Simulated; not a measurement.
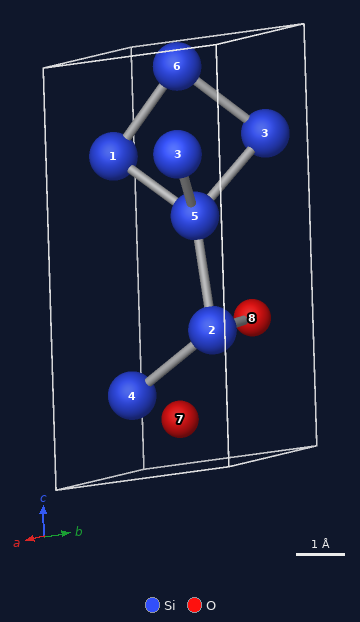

Figure 1. The structure (ball-and-stick view of the cell of the calculation, seen at an oblique angle; atoms are numbered from 1 in the order of the input).

## Run report: Si3O, single-point calculation

The run: single-point calculation of Si3O (8 atoms in the cell). Method and program: DFT PBE, scalar-relativistic, plane waves, PAW, no spin polarisation.

The structure was made by swapping elements on the sites of another compound; it need not be a known phase. It belongs to a series of runs on one base structure; here: the structure that the rattled Cu3Au (L1_2) type (Pm-3m, No. 221) fell into. Figures and captions count atoms from 1; the log counts them from 0 in places.

### Output
```
Engine: dft, x86_64-unknown-linux-gnu
Pseudopotentials: kind: paw
Pseudopotential: Si, paw, valence charge 4, recommended cutoff 420 eV (normal), Si.paw
Pseudopotential: O, paw, valence charge 6, recommended cutoff 420 eV (normal), O.paw
Functional definition: PBE
  parameter kappa = 0.804
  parameter beta = 0.06672455060314922
  exchange = pbe_x(kappa = kappa, mu = beta*pi^2/3)
  correlation = pbe_c(beta = beta)
Crystal: 8 atoms, lattice volume = 136.798 Å³
Basis set: ecut = 420 eV, 2663 PW (Γ), exchange–correlation on 48×60×128 points (8 copies of the dense FFT grid, shifted against one another)
Bands: 26, of which v1, the nominal top of the filled ones, is band 18 counted from 1 (17 counted from 0)
Symmetry: 1 space group operations
Space group: P1 (ITA 1), of the structure as read, at distance tolerance 5.2e-5 Å
k-points: 28 of 48 (time reversal used)
Non-local potential: Si, projectors of the file, l = 0: 2, l = 1: 2, l = 2: 2
Non-local potential: O, projectors of the file, l = 0: 2, l = 1: 2, l = 2: 1
PAW form: soft (Blöchl's): semilocal exchange-correlation on the pseudo side does not see the compensation charge
PAW one-centre angular grid: Si, 110 points (default); XC on 64 Gauss nodes
PAW one-centre angular grid: O, 110 points (default); XC on 64 Gauss nodes
Initial density: superposition of atomic densities (neutral atoms: chi_scale 0, normalization atom), corrected by the library's trained network
Initial wavefunctions: pseudopotential atomic-orbital guess
Functional: x = pbe(κ = 0.804, μ = 0.2195149727645171), c = pbe(β = 0.06672455060314922)
SCF iter   1: F=—  HF=-4947.784469 eV  |F-HF|=—  |Δ(HF+E_count)|=         —  Δρ=6.55e-3  dr2=1.05e-1  ethr=1.77e-3  ⟨swp⟩=7.2  Hψ=4247  notcnv=0
preconditioner: auto → LDOS  [metal: Δε(μ)=0.068 eV  Ē_g=8.247 eV  σ=0.100 eV  W_gap=0.36  n_scr=20 (ndim 8)  ℏωp=18.0 eV  f_vac=0.019  D(μ)=2.78/eV (n_scr^D=16)  β→1.0]
SCF iter   2: F=—  HF=-4947.769448 eV  |F-HF|=—  |Δ(HF+E_count)|=   1.50e-2  Δρ=2.61e-3  dr2=1.08e-2  ethr=2.91e-4  ⟨swp⟩=2.9  Hψ=1558  notcnv=0  defer=66
SCF iter   3: F=—  HF=-4947.767141 eV  |F-HF|=—  |Δ(HF+E_count)|=   2.31e-3  Δρ=8.44e-4  dr2=1.66e-3  ethr=3.00e-5  ⟨swp⟩=2.1  Hψ=1090  notcnv=0  defer=66
SCF iter   4: F=—  HF=-4947.766972 eV  |F-HF|=—  |Δ(HF+E_count)|=   1.69e-4  Δρ=3.09e-4  dr2=1.93e-4  ethr=4.61e-6  ⟨swp⟩=2.7  Hψ=1151  notcnv=0  defer=66
SCF iter   5: F=—  HF=-4947.766943 eV  |F-HF|=—  |Δ(HF+E_count)|=   2.91e-5  Δρ=1.01e-4  dr2=2.46e-5  ethr=5.37e-7  ⟨swp⟩=2.9  Hψ=1102  notcnv=0  defer=66
SCF iter   6: F=—  HF=-4947.767008 eV  |F-HF|=—  |Δ(HF+E_count)|=   6.52e-5  Δρ=3.27e-5  dr2=2.88e-6  ethr=6.83e-8  ⟨swp⟩=2.2  Hψ=1044  notcnv=0  defer=65
SCF iter   7: F=—  HF=-4947.767008 eV  |F-HF|=—  |Δ(HF+E_count)|=   4.12e-7  Δρ=8.97e-6  dr2=1.94e-7  ethr=8.00e-9  ⟨swp⟩=2.2  Hψ=1018  notcnv=0  defer=63
SCF iter   8: F=-4947.767008 eV  HF=-4947.767008 eV  |F-HF|=4.68e-9  |Δ(HF+E_count)|=   2.67e-8  Δρ=2.25e-6  dr2=1.19e-8  ethr=2.78e-10  ⟨swp⟩=10.0  Hψ=3350  notcnv=0
SCF 1 converged in 8 iterations: F = -4947.767008 eV  dr2 = 1.19e-8
  greatest PAW one-centre occupation: 0.870 electrons in one spin orbital (limit 2), on the O atom at site 6 (counted from 0), in its partial waves of l = 0
SCF converged after 8 iterations
Free energy (F): -4947.767008 eV
Harris-Foulkes:  -4947.767008 eV  (|F-HF|=4.68e-9)
Internal energy: -4947.751555 eV  (E = F + TS)
E sigma→0 (E₀):  -4947.759281 eV
Entropy (-TS):   -0.015453 eV (-1.932 meV/atom)
Fermi energy:    6.320770 eV
--- Per-component energies (eV) ---
  E_band       = -22.411569
  E_kinetic    = 597.307019
  E_local      = -1354.384158  (includes V_loc(G=0)·N_el)
  E_nonlocal   = 248.328838
  E_hartree    = 520.411813
  E_xc         = -478.973133
  E_vxc        = -469.173726  (∫ρ·V_xc dr)
  E_paw        = -3391.600503  (= ΣΔE_a)
  E_vpaw       = -85.318611  (= ΣTr[D̂ρ^β])
  E_aug_tail   = 0.004958  (compensation charges beyond the density's cutoff)
  E_ewald      = -1088.846388
  E_smearing   = -0.015453  (= −TS)
  E_closure    = -0.000000  (closes the sum)
  Σ components = -4947.767008   (vs F -4947.767008, Δ=0.00e0)
--- Forces (eV/Å), atoms counted from 1 ---
  atom   1  Si     0.07978602    -0.04957796     0.00053835
  atom   2  Si     0.01131275    -0.00615543    -0.05500421
  atom   3  Si    -0.09508563     0.07622635     0.05795487
  atom   4  Si    -0.00085194     0.01783021     0.05904506
  atom   5  Si     0.09278628    -0.01940718    -0.25329350
  atom   6  Si    -0.06692463     0.02275819     0.25846013
  atom   7  O      0.01444828    -0.03600582    -0.07231193
  atom   8  O     -0.03547242    -0.00566710     0.00451261
  max |Σ_I F_I| component: 9.86e-5 eV/Å
--- Stress (GPa, compression-positive) ---
        0.181874       0.213718      -0.207020
        0.213718      -0.943690      -0.142368
       -0.207021      -0.142368       0.893440
  P = ⅓ Tr σ = 0.0439 GPa (0.439 kbar)
--- Band table (eV; the first three rows and the last of 28) ---
  k-point 0: bands = ["-14.7652", "-12.8974", "-6.2456", "-3.2227", "-1.5753", "-1.1703", "-0.7198", "-0.1452", "0.2721", "1.0620", "1.4474", "1.9657", "2.3686", "3.7037", "4.4712", "4.9791", "5.3456", "6.9088", "7.1597", "7.4003", "8.3234", "8.7738", "9.2639", "10.2024", "10.3548", "11.4571"]
  k-point 1: bands = ["-14.7650", "-12.8978", "-6.2438", "-3.1937", "-1.7569", "-1.0796", "-0.6877", "-0.1011", "0.3123", "1.2730", "1.5121", "1.6936", "2.1908", "3.5143", "4.3229", "5.3581", "5.7735", "6.9262", "7.1204", "7.6918", "7.8239", "8.7250", "9.1331", "10.2402", "10.9605", "11.0816"]
  k-point 2: bands = ["-14.7473", "-12.9024", "-5.8360", "-3.2275", "-2.0887", "-1.3534", "-1.0774", "-0.6990", "-0.0628", "0.7122", "1.9806", "2.1728", "3.3778", "3.9237", "4.3426", "4.7298", "5.3915", "6.2333", "7.5102", "8.1518", "8.4021", "9.1612", "9.6644", "10.3427", "10.5370", "11.0800"]
  k-point 27: bands = ["-14.4730", "-12.5310", "-4.7207", "-3.9510", "-2.7130", "-1.9085", "-1.7927", "-0.8862", "0.8411", "0.9407", "1.3086", "2.1123", "2.6488", "2.8311", "3.3237", "3.8417", "4.0163", "5.2857", "7.4974", "8.0036", "8.4670", "9.6761", "10.3075", "10.9179", "11.7852", "11.9446"]
```

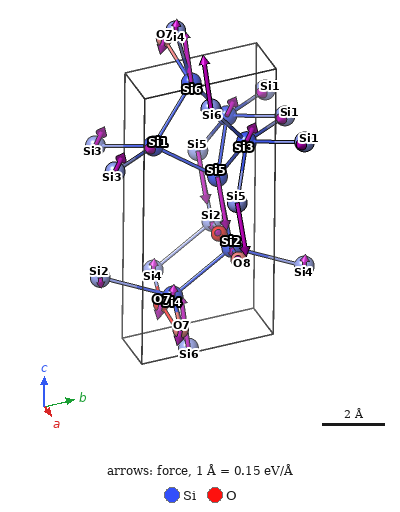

Figure 2. Forces on the atoms as pink arrows (ball-and-stick view of the cell of the calculation, seen slightly off an axis; neighbours outside the cell are drawn fainter; atoms are numbered from 1 in the order of the input). The largest act on Si5, Si6 (0.27 eV/Å); Si3 (0.13 eV/Å); Si1 (0.09 eV/Å); O7 (0.08 eV/Å). The geometry is not a stationary point of this energy.

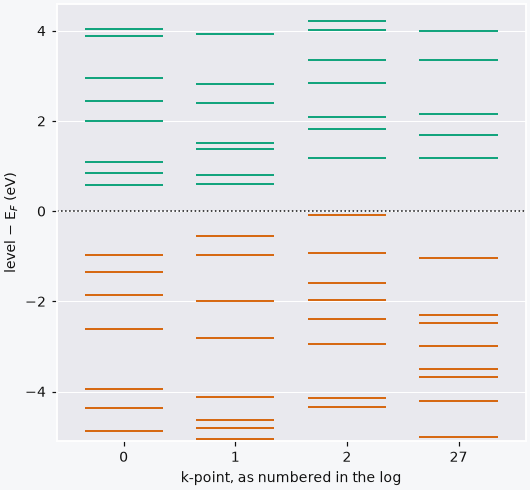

Figure 3. Kohn–Sham levels near the Fermi level (dotted) at the few k-points that the log prints; levels within 0.02 eV of each other stand side by side. The system is metallic on the full mesh.

This output came from the following input.

### The input
```yaml
crystal:
  lattice:
    - [3.5339861266, 0.0, 0.0]
    - [0.1254596758, 4.3892503789, 0.0]
    - [0.5155086302, 1.7211371656, 8.8191061455]
  atoms:
    - { symbol: Si, position: [0.5185890786, 0.1436828906, 0.7591372193] }
    - { symbol: Si, position: [0.6162751395, 0.7334836876, 0.3193970841] }
    - { symbol: Si, position: [0.0328355538, 0.7751490606, 0.7543888347] }
    - { symbol: Si, position: [0.6612340166, 0.2825914931, 0.1916398797] }
    - { symbol: Si, position: [0.5675096327, 0.627629976, 0.5935328984] }
    - { symbol: Si, position: [0.3695310951, 0.4499388802, 0.9476558748] }
    - { symbol: O, position: [0.1157550923, 0.2761131336, 0.1088862306] }
    - { symbol: O, position: [0.1182703914, 0.7114108785, 0.325361978] }
basis:
  ecutwfc: 420
kpoints:
  mp_grid: { grid: [6, 4, 2] }
hamiltonian:
  xc: pbe
scf:
  occupations: { method: gaussian, width: 0.1 }
  lower_state_search: "off"
output:
  forces: true
  stress: true
  eigenvalues: true
```

Launch command:
```bash
dft run input.yaml --threads 1 --pin off --max-ram 2560MiB --backend cpu --events-out ev --progress --plain --runs-dir out
```

### Summary

```tsv
quantity	value
outcome	converged
space group (tolerance 0.01 Å)	P1 (1)
electrons treated	36
free energy	−4947.7670 eV
Fermi energy	6.321 eV
gap on the k-point mesh	none (metallic)
pressure	0.04 GPa
largest force (length of the vector)	0.270 eV/Å
hardware	1 thread of Intel Xeon (Sapphire Rapids), 176 GiB of memory available, shared host
wall time	6.6 s
peak memory	0.39 GiB
```
